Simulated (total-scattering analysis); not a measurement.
# Ripples in G(r) from a short Q range: amorphous C

The sample is amorphous C at 300 K, 600 atoms in a periodic box. The method: classical molecular dynamics, second-generation REBO (Brenner et al., J. Phys.: Condens. Matter 14, 783 (2002)). The density is 1.99 g/cm³, the mean pressure −7.4 GPa at fixed volume. All curves are averages over 3.1 ps. How it was made: 600 atoms placed at random at 1.99 g/cm³, melted at 6000 K for 4 ps, cooled at 400 K/ps. So fast a quench leaves no time for crystals.

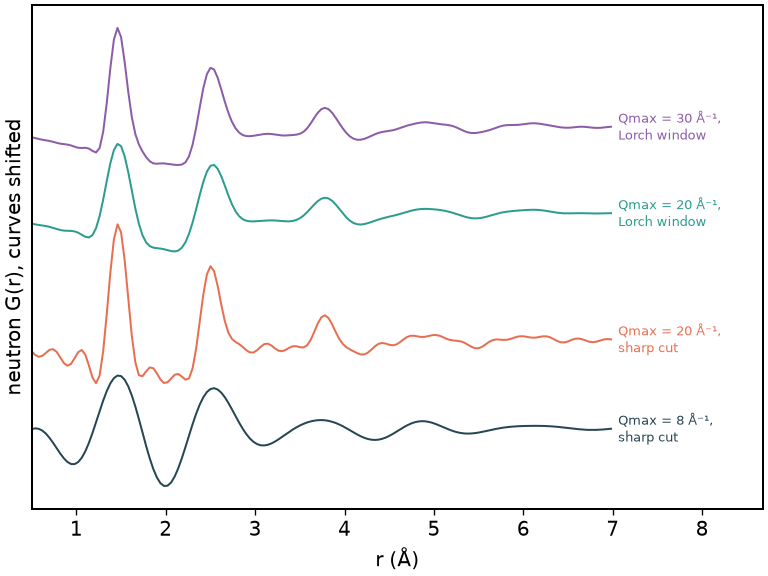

G(r) is the sine transform of Q(S(Q) − 1), and S(Q) is only known up to some Qmax. With a sharp cut and a larger Qmax narrow peaks get sharper: the one at 1.46 Å rises from 3.6 Å⁻² at 8 Å⁻¹ to 7.7 Å⁻² at 20 Å⁻¹. A sharp cut also leaves ripples where there are no pairs, well below the first peak at 1.47 Å. A Lorch window, which fades S(Q) − 1 out towards Qmax, takes most of them away and widens the peaks in return.

Values given without a source come from calculations.

The run (LAMMPS, dynamics of 67564 steps in all, C, 600 atoms) took 1.9 min on 1 thread of Arm Neoverse V2, shared host.
